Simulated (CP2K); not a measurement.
# A workflow on GaClF (SMILES [F][Ga][Cl])

Wanted: a structure relaxation (GFN2-xTB), then vibrational wavenumbers of GaClF. 

The calculation is run with CP2K 2026.2.

1 further run of the same task is left out (set aside as unsound or not needed).

### 1 The molecule

GaClF: 3 atoms, total charge 0, spin state doublet. As SMILES, `[F][Ga][Cl]`. Geometry: relaxed at PBE0-D4/def2-TZVP. The run starts from this shape.

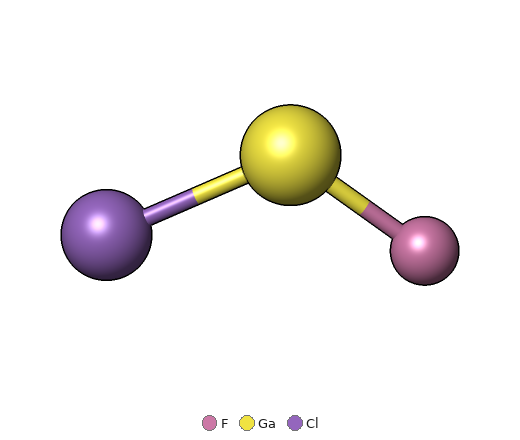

The structure, seen from a chosen angle (fluorine pink, gallium yellow, chlorine purple).

### 2 A geometry optimisation at GFN2-xTB (run 1)

File gas.inp:

```
&FORCE_EVAL
  METHOD QS
  &DFT
    MULTIPLICITY 2
    UKS T
    # Quickstep
    &QS
      METHOD XTB
      EPS_DEFAULT 1.0E-10
      &XTB
        GFN_TYPE TBLITE
        &TBLITE
          METHOD GFN2
        &END TBLITE
        CHECK_ATOMIC_CHARGES F
      &END XTB
    &END QS
    &POISSON
      PERIODIC NONE
      POISSON_SOLVER ANALYTIC
    &END POISSON
    # SCF settings
    &SCF
      SCF_GUESS ATOMIC
      EPS_SCF 1.0E-07
      MAX_SCF 150
      ADDED_MOS 8
      &DIAGONALIZATION
        ALGORITHM STANDARD
      &END DIAGONALIZATION
      &MIXING
        METHOD DIRECT_P_MIXING
        ALPHA 0.4
      &END MIXING
      &SMEAR ON
        METHOD FERMI_DIRAC
        ELECTRONIC_TEMPERATURE [K] 300
      &END SMEAR
    &END SCF
    # extra output
    &PRINT
      &MOMENTS
        PERIODIC F
        REFERENCE COM
        MAX_MOMENT 1
      &END MOMENTS
      &MULLIKEN OFF
      &END MULLIKEN
      &HIRSHFELD OFF
      &END HIRSHFELD
    &END PRINT
  &END DFT
  # atoms, cell and kinds
  &SUBSYS
    # vacuum box
    &CELL
      ABC 18.8 17.7 17.4
      PERIODIC NONE
    &END CELL
    &COORD
      F     -1.421100     0.295900    -0.754800
      Ga     0.066400     0.649600     0.112200
      Cl     1.343900    -1.010300     0.629300
    &END COORD
    &TOPOLOGY
      &CENTER_COORDINATES
      &END CENTER_COORDINATES
    &END TOPOLOGY
  &END SUBSYS
&END FORCE_EVAL

&MOTION
  &GEO_OPT
    OPTIMIZER LBFGS
    MAX_ITER 100
    MAX_FORCE 1.0E-04
    RMS_FORCE 6.7E-05
  &END GEO_OPT
  # extra output
  &PRINT
    &TRAJECTORY
      &EACH
        GEO_OPT 1
      &END EACH
    &END TRAJECTORY
    &FORCES ON
      &EACH
        GEO_OPT 1
      &END EACH
    &END FORCES
    &RESTART OFF
    &END RESTART
    &RESTART_HISTORY OFF
    &END RESTART_HISTORY
  &END PRINT
&END MOTION

&GLOBAL
  PROJECT gas
  RUN_TYPE GEO_OPT
  PRINT_LEVEL LOW
&END GLOBAL
```

Command:

```
$ OMP_NUM_THREADS=1 cp2k.psmp gas.inp > gas.out
```

Log:

```text
CP2K| version string:                                       CP2K version 2026.2
[...]
 GLOBAL| Method name                                                        CP2K
[...]
 GLOBAL| Run type                                                        GEO_OPT
[...]
                             - Atoms:                                          3
[...]
                             - Spherical basis functions:                     22
[...]
 Number of electrons:                                                          9
[...]
  *** SCF run converged in    16 steps ***
[...]
 ENERGY| Total FORCE_EVAL ( QS ) energy [hartree]            -10.589487628566257
[...]
 OPT| Step number                                                              1
[...]
 OPT| Total energy [hartree]                                      -10.5900379512
[...]
 OPT| Step number                                                              7
[...]
 OPT| Total energy [hartree]                                      -10.5902443970
[...]
 OPT| Step number                                                              8
[...]
 OPT| Total energy [hartree]                                      -10.5902446134
[...]
 ***                    GEOMETRY OPTIMIZATION COMPLETED                      ***
[...]
  *** SCF run converged in     2 steps ***
[...]
  Fermi energy:                                                -0.40257532005784
[...]
 TB_DIPOLE| Moment [Debye]          1.69758475       0.76650574       1.03148746
 TB_DIPOLE| Derivative [a.u.]       0.00000000       0.00000000       0.00000000
 ENERGY| Total FORCE_EVAL ( QS ) energy [hartree]            -10.590244613420033
[...]
```

It took 1.2 s on 1 thread of Intel Xeon 6975P-C (Granite Rapids), shared host; peak memory 0.19 GiB.

Step by step:

| step | energy from the first frame kept (eV) | largest force (eV/Å) |
| --- | --- | --- |
| 1 | 0.0000 | 0.1827 |
| 2 | -0.0017 | 0.0573 |
| 3 | -0.0022 | 0.0541 |
| 4 | -0.0033 | 0.0844 |
| 5 | -0.0048 | 0.0851 |
| 6 | -0.0056 | 0.0221 |
| 7 | -0.0056 | 0.0086 |
| 8 | -0.0056 | 0.0007 |
| 9 | -0.0056 | 0.0007 |

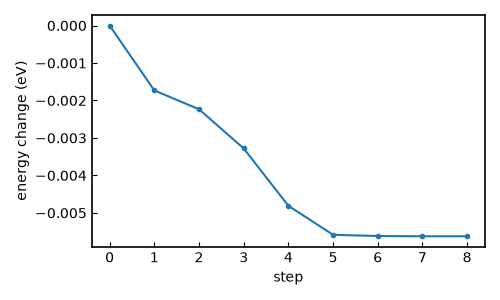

Energy along the run.

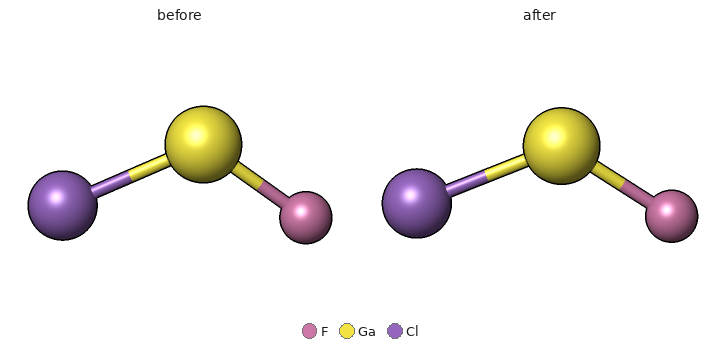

Before and after, at one scale.

After the run. Bond lengths: F1–Ga2 1.817 Å, Ga2–Cl3 2.186 Å. Angles: F1–Ga2–Cl3 122.6°.

### 3 The harmonic vibrations at GFN2-xTB (run 2)

File calc.py:

```python
import numpy as np
from ase import Atoms
from ase.calculators.cp2k import CP2K
from ase.vibrations import Vibrations
from ase.thermochemistry import IdealGasThermo

atoms = Atoms(['F', 'Ga', 'Cl'],
              positions=[(7.950405, 9.375181, 7.976361),
                         (9.507699, 9.644017, 8.872286),
                         (10.846895, 8.007051, 9.426303)])
atoms.set_cell([18.9, 17.6, 17.4])
atoms.center()
template = """
&FORCE_EVAL
    METHOD QUICKSTEP
    &DFT
        CHARGE 0
        MULTIPLICITY 2
        LSD T
        &QS
            METHOD XTB
            EPS_DEFAULT 1.0E-10
            &XTB
                GFN_TYPE TBLITE
                &TBLITE
                    METHOD GFN2
                &END TBLITE
                CHECK_ATOMIC_CHARGES F
            &END XTB
        &END QS
        &POISSON
            PERIODIC NONE
            POISSON_SOLVER ANALYTIC
        &END POISSON
        &SCF
            SCF_GUESS ATOMIC
            EPS_SCF 1.0E-08
            MAX_SCF 150
            ADDED_MOS 8
            &DIAGONALIZATION
                ALGORITHM STANDARD
            &END DIAGONALIZATION
            &MIXING
                METHOD DIRECT_P_MIXING
                ALPHA 0.4
            &END MIXING
            &SMEAR ON
                METHOD FERMI_DIRAC
                ELECTRONIC_TEMPERATURE [K] 300
            &END SMEAR
        &END SCF
        &PRINT
            &MOMENTS
                PERIODIC F
                REFERENCE COM
                MAX_MOMENT 1
            &END MOMENTS
            &MULLIKEN OFF
            &END MULLIKEN
            &HIRSHFELD OFF
            &END HIRSHFELD
        &END PRINT
    &END DFT
    &SUBSYS
    &END SUBSYS
&END FORCE_EVAL
"""
calc = CP2K(command="cp2k.psmp -s", label="qs", inp=template, basis_set=None, basis_set_file=None, potential_file=None, pseudo_potential=None, xc=None, cutoff=None, max_scf=None, charge=None, uks=False,
            force_eval_method=None, print_level="LOW", poisson_solver=None, stress_tensor=False)
atoms.calc = calc
energy = atoms.get_potential_energy()
print(f"energy {energy:.6f} eV")
vib = Vibrations(atoms, delta=0.02)
vib.run()
vib.summary()
modes = vib.get_energies()[-3:]
thermo = IdealGasThermo(vib_energies=modes, potentialenergy=energy, atoms=atoms, geometry="nonlinear", symmetrynumber=1, spin=0.5, ignore_imag_modes=True)
thermo.get_gibbs_energy(temperature=200, pressure=101325.0)
```

Command:

```
$ OMP_NUM_THREADS=1 python calc.py
```

Log:

```text
energy -288.175211 eV
---------------------
  #    meV     cm^-1
---------------------
  0    0.7i      5.9i
  1    0.4i      3.0i
  2    0.0i      0.3i
  3    0.0i      0.0i
  4    0.0       0.1
  5    0.1       0.9
  6    9.5      76.9
  7   35.2     284.3
  8   47.4     382.6
---------------------
Zero-point energy: 0.046 eV
Enthalpy components at T = 200.00 K:
===============================
Enthalpy components at T = 200.00 K:
===============================
E_pot               -288.175 eV
E_ZPE                  0.046 eV
Cv_trans (0->T)        0.026 eV
Cv_rot (0->T)          0.026 eV
Cv_vib (0->T)          0.021 eV
-------------------------------
U                   -288.056 eV
===============================
(C_v -> C_p)           0.017 eV
-------------------------------
H                   -288.039 eV
===============================

Entropy components at T = 200.00 K and P = 101325.0 Pa:
=================================================
{"":15s}{"S":13s}     {"T*S:13s}
S_trans (1 bar)    0.0016654 eV/K        0.333 eV
S_rot              0.0010388 eV/K        0.208 eV
S_elec             0.0000597 eV/K        0.012 eV
S_vib              0.0001983 eV/K        0.040 eV
S (1 bar -> P)    -0.0000011 eV/K       -0.000 eV
-------------------------------------------------
S                  0.0029611 eV/K        0.592 eV
=================================================

Free energy components at T = 200.00 K and P = 101325.0 Pa:
=======================
    H       -288.039 eV
 -T*S         -0.592 eV
-----------------------
    G       -288.631 eV
=======================
```

qs.out (excerpt; [...] marks lines left out):

```text
CP2K| version string:                                       CP2K version 2026.2
[...]
 GLOBAL| Method name                                                        CP2K
[...]
 GLOBAL| Run type                                                   ENERGY_FORCE
[...]
 *** WARNING in qs_kind_types.F:2330 :: Information provided in the input ***
 *** file regarding BASIS for KIND <F> will be ignored!                   ***
 *** WARNING in qs_kind_types.F:2330 :: Information provided in the input ***
 *** file regarding BASIS for KIND <Ga> will be ignored!                  ***
 *** WARNING in qs_kind_types.F:2330 :: Information provided in the input ***
 *** file regarding BASIS for KIND <Cl> will be ignored!                  ***
[...]
  *** SCF run converged in    14 steps ***
[...]
  *** SCF run converged in    14 steps ***
[...]
  Fermi energy:                                                -0.40222473836061
[...]
 TB_DIPOLE| Moment [Debye]          1.68694586       0.76568315       0.99945071
 TB_DIPOLE| Derivative [a.u.]       0.00000000       0.00000000       0.00000000
 ENERGY| Total FORCE_EVAL ( QS ) energy [hartree]            -10.590230016093537
[...]
 Number of electrons:                                                          9
[...]
```

It took 2.5 s on 1 thread of Intel Xeon 6975P-C (Granite Rapids), shared host; peak memory 0.19 GiB.

### 4 Results

| quantity | value |
| --- | --- |
| run 1, GFN2-xTB: total energy at the end | -10.59024 Eh |
| run 1, GFN2-xTB: dipole moment (from atomic charges alone) | 2.13 D |
| run 2, GFN2-xTB: lowest harmonic wavenumber | 77 cm⁻¹ |
| run 2, GFN2-xTB: highest harmonic wavenumber | 383 cm⁻¹ |
| run 2, GFN2-xTB: zero-point energy | 4.4 kJ/mol |
| run 2, GFN2-xTB: ideal-gas entropy at 200 K (symmetry number 1 as used) | 68.3 cal/(mol K) |

The dipole (run 1, GFN2-xTB) comes from point charges on the atoms alone, without atomic dipoles, so it is partial. The optimisation (run 1, GFN2-xTB) took 8 steps and changed the energy by -0.021 eV. All 3 modes (run 2, GFN2-xTB) are real, so the shape is a minimum at this level.
